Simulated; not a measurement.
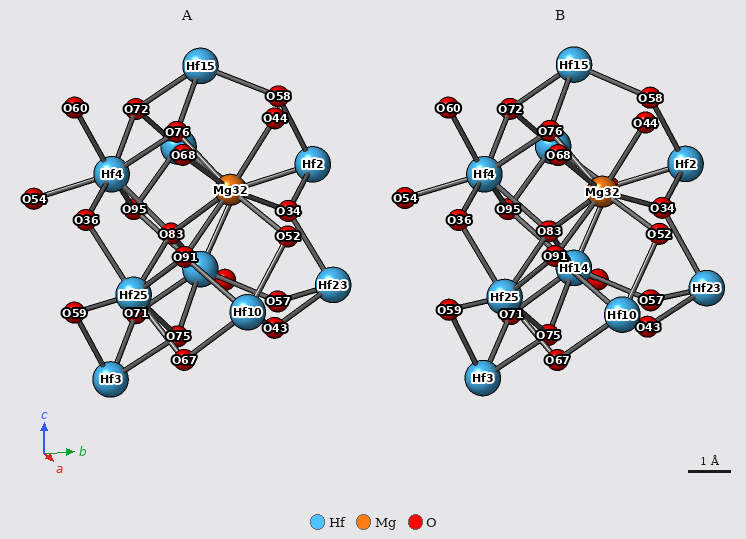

Two geometries of a defect cell of composition Hf$_{30}$Mg$_{2}$O$_{64}$, drawn at one scale. One is the start of a relaxation, the other its converged end. Style: ball-and-stick. Shown: the atoms within 4.2 Å of the atom that moves most (axes of the cell of the calculation (origin shifted)), slightly off an axis.

Method: DFT, PBEsol, PAW, plane waves. Set-up: plane-wave cutoff 420 eV; k-point mesh 1 × 1 × 1; mesh shifted by (0.25, 0.25, 0.25); no spin polarisation; atoms relaxed in a fixed cell; force threshold 0.03 eV/Å; at most 80 steps.

Which one is relaxed?

Structure A is the relaxed one. Over 6 geometry steps the energy falls by 1.556 eV per cell of the calculation. Largest force component: 1.6 eV/Å at the start, 0.012 eV/Å at the end. The atom that moves furthest is an O atom (0.15 Å roughly along [−2 −3 −2]). Largest moves by element: O 0.15 Å, Mg 0.11 Å, Hf 0.09 Å. The lattice vectors keep their values. Some distances before and after: Mg–O 2.254 → 2.444 Å, Hf–O 2.215 → 2.086 Å, Hf–O 2.086 → 2.192 Å, Hf–O 2.226 → 2.123 Å. Among the angles between lasting bonds that change: Hf–O–Mg 128.7° → 123.6°, Hf–O–Hf 108.6° → 113.6°, Hf–O–Hf 101.8° → 106.4°. Cost: 9.5 s on 1 × NVIDIA GB200 with 8 threads of Arm Neoverse-V2, peak memory 2 GiB.
